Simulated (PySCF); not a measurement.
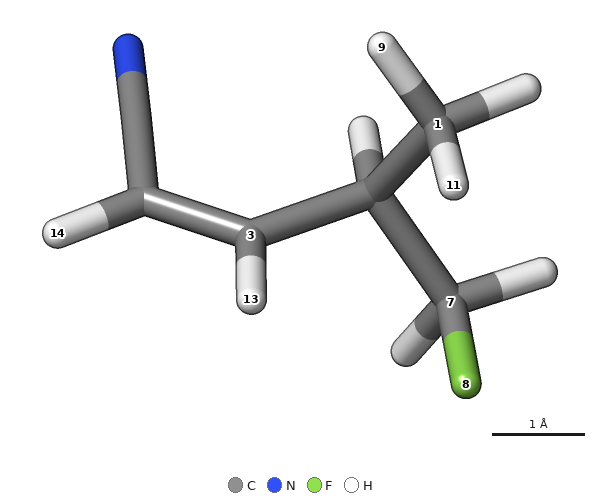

Figure 1. The structure (stick view, seen at a tilt; atoms are numbered from 1 in the order of the input).

Run report: C6H8FN, NMR shielding calculation

System: C6H8FN.
Method: GIAO B3LYP/pcSseg-1 NMR shielding, non-relativistic, gas phase (PySCF 2.14.0).

The geometry comes from this level: GFN2-xTB. Figures and captions count atoms from 1; the log counts them from 0 in places.

Input
```
{"job": {"xc": "B3LYP", "basis": "pcSseg-1", "kind": "nmr", "pop": true}, "charge": 0, "multiplicity": 1}
C     -1.184611    -1.269209     0.208320
C     -0.364336    -0.053372    -0.232495
C      0.749870     0.185336     0.738271
C      2.045443     0.131097     0.431569
C      2.518117    -0.156849    -0.863997
N      2.915983    -0.388711    -1.914801
C     -1.256545     1.190703    -0.312120
F     -1.791652     1.486693     0.916998
H     -0.546514    -2.146099     0.285137
H     -1.970074    -1.473733    -0.515091
H     -1.642688    -1.082025     1.176886
H      0.044952    -0.226751    -1.233088
H      0.443933     0.412090     1.750472
H      2.815182     0.304903     1.171887
H     -2.098674     1.024711    -0.991093
H     -0.685984     2.070160    -0.628265
```

The first line tells a small driver script what to run in PySCF; the rest is the geometry in Å.

Run as:
```bash
OMP_NUM_THREADS=1 python <driver script> task.json out
```

Output
```
coarse grid: 13624 points
cycle   1  E = -387.8283788707  dE =  9.352e-01  |g| = 6.408e-01  |ddm| = 3.589e+00
cycle   2  E = -387.6494331007  dE =  1.789e-01  |g| = 1.146e+00  |ddm| = 1.492e+00
cycle   3  E = -387.8985227202  dE = -2.491e-01  |g| = 2.552e-01  |ddm| = 1.038e+00
cycle   4  E = -387.9120773891  dE = -1.355e-02  |g| = 7.010e-02  |ddm| = 2.058e-01
cycle   5  E = -387.9129633827  dE = -8.860e-04  |g| = 1.984e-02  |ddm| = 6.325e-02
cycle   6  E = -387.9130396430  dE = -7.626e-05  |g| = 4.267e-03  |ddm| = 1.827e-02
cycle   7  E = -387.9130432153  dE = -3.572e-06  |g| = 1.293e-03  |ddm| = 3.754e-03
final grid: 132824 points
cycle   8  E = -387.9808558204  dE = -3.871e-05  |g| = 7.533e-03  |ddm| = 2.755e-02
cycle   9  E = -387.9808478579  dE =  7.962e-06  |g| = 1.022e-02  |ddm| = 1.297e-02
cycle  10  E = -387.9808677031  dE = -1.985e-05  |g| = 1.037e-03  |ddm| = 7.499e-03
cycle  11  E = -387.9808678896  dE = -1.865e-07  |g| = 2.066e-04  |ddm| = 9.144e-04
cycle  12  E = -387.9808678942  dE = -4.643e-09  |g| = 1.247e-04  |ddm| = 1.837e-04
cycle  13  E = -387.9808678972  dE = -2.907e-09  |g| = 5.753e-05  |ddm| = 1.185e-04
cycle  14  E = -387.9808678979  dE = -6.986e-10  |g| = 1.169e-05  |ddm| = 4.683e-05
```

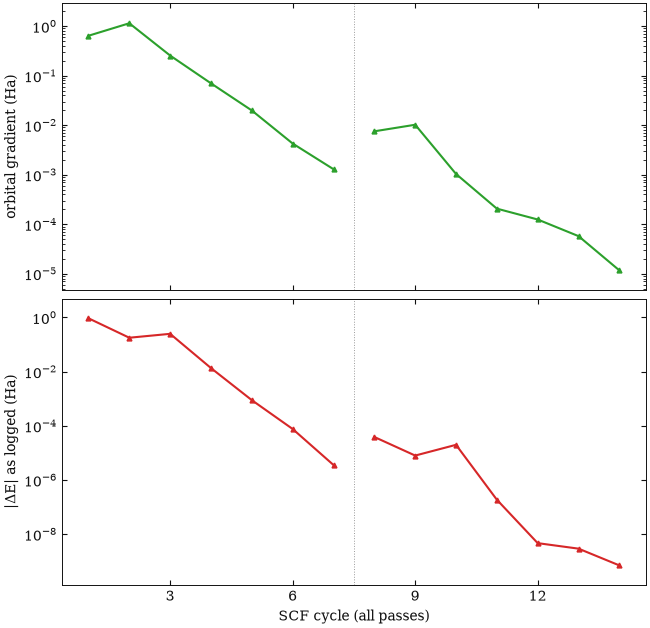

Figure 2. Convergence of the self-consistent field: orbital gradient and size of the energy change against the SCF cycle. The dotted line marks the change from a coarse to the final integration grid. The first 7 cycles use a coarse grid, the final grid takes over at cycle 8, and the field converges after 14 cycles in all.

```
converged SCF energy = -387.9808678979

GIAO shielding tensors (ppm)
atom      isotropic    diamagn.    paramagn.     s11        s22        s33       span
  0 C      163.136     246.861     -83.725    144.095    162.121    183.194     39.099
  1 C      136.543     246.913    -110.370    127.151    139.298    143.180     16.029
  2 C       13.096     256.486    -243.390   -126.369      9.751    155.906    282.275
  3 C       77.987     254.108    -176.121    -20.791    103.387    151.365    172.155
  4 C       62.452     260.664    -198.212    -52.672    -51.727    291.754    344.426
  5 N      -61.387     342.279    -403.666   -216.232   -188.119    220.190    436.423
  6 C       90.049     242.253    -152.204     57.795     77.980    134.373     76.578
  7 F      431.347     475.178     -43.830    393.585    438.743    461.714     68.129
  8 H       30.749      30.664       0.085     26.281     29.377     36.590     10.309
  9 H       30.560      30.397       0.163     26.820     27.549     37.311     10.491
 10 H       30.099      30.568      -0.469     26.182     29.271     34.843      8.661
 11 H       28.911      34.793      -5.882     25.545     27.486     33.701      8.156
 12 H       24.818      32.493      -7.675     20.677     24.406     29.371      8.694
 13 H       26.495      27.926      -1.430     23.071     26.804     29.612      6.541
 14 H       27.013      29.794      -2.781     22.732     27.313     30.993      8.261
 15 H       27.042      29.905      -2.863     22.548     27.977     30.600      8.052
```

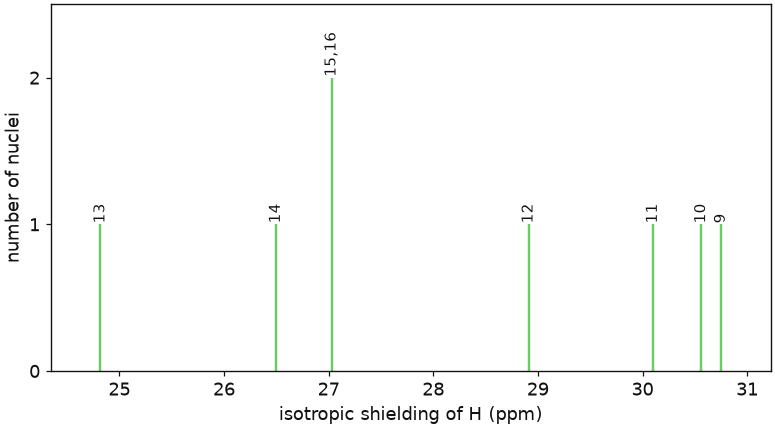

Figure 3. Isotropic shieldings of the hydrogen nuclei in this fixed geometry, labelled by atom number; shielding grows to the right, so chemical shift grows to the left. The least shielded is H13 (24.8 ppm), the most shielded H9 (30.7 ppm).

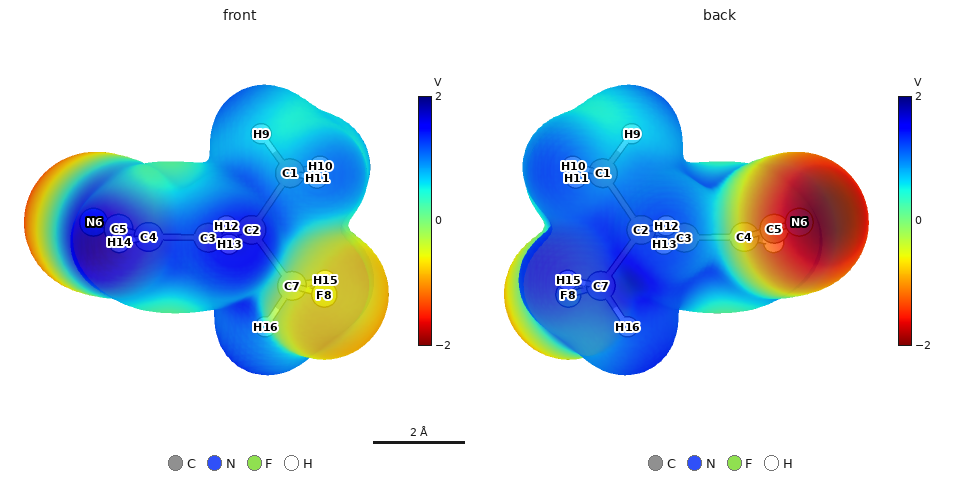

Figure 4. The electrostatic potential painted on the density surface at 0.004 e/bohr³, seen face on and from behind; the colour scale runs from red (negative) to blue (positive). Its dipole moment is 2.51 D.

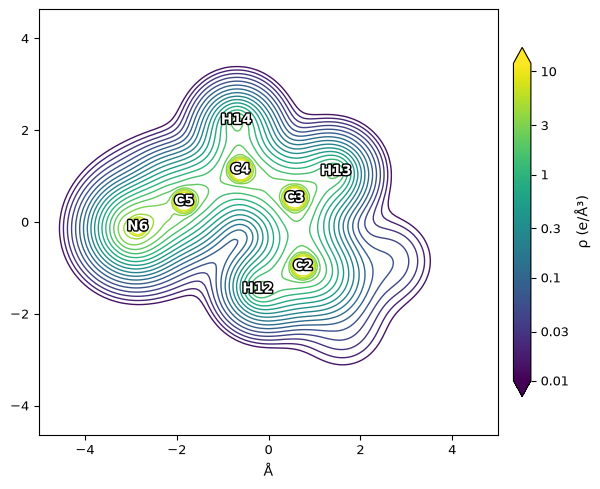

Figure 5. Total electron density on the plane of atoms C3, C2 and H12. The section cuts through C, N and H sites. C–N (1.15 Å): ρ is about 3.6 e/Å³ halfway. C–C (1.33 Å): ρ is about 2.3 e/Å³ halfway. C–H (1.08 Å): ρ is about 2.1 e/Å³ halfway. C–C (1.50 Å): ρ is about 1.7 e/Å³ halfway.

Summary

```tsv
quantity	value
outcome	converged
total energy	−387.980868 hartree
HOMO	−7.88 eV
LUMO	−1.69 eV
dipole moment	2.51 D
isotropic shielding, C	13.1 to 163.1 ppm
isotropic shielding, N	−61.4 ppm
isotropic shielding, F	431.3 ppm
isotropic shielding, H	24.8 to 30.7 ppm
hardware	1 CPU thread, shared host
wall time	32 s
peak memory	0.8 GiB
```

Hardware: one thread of Arm Neoverse V1. The machine was shared with other jobs.
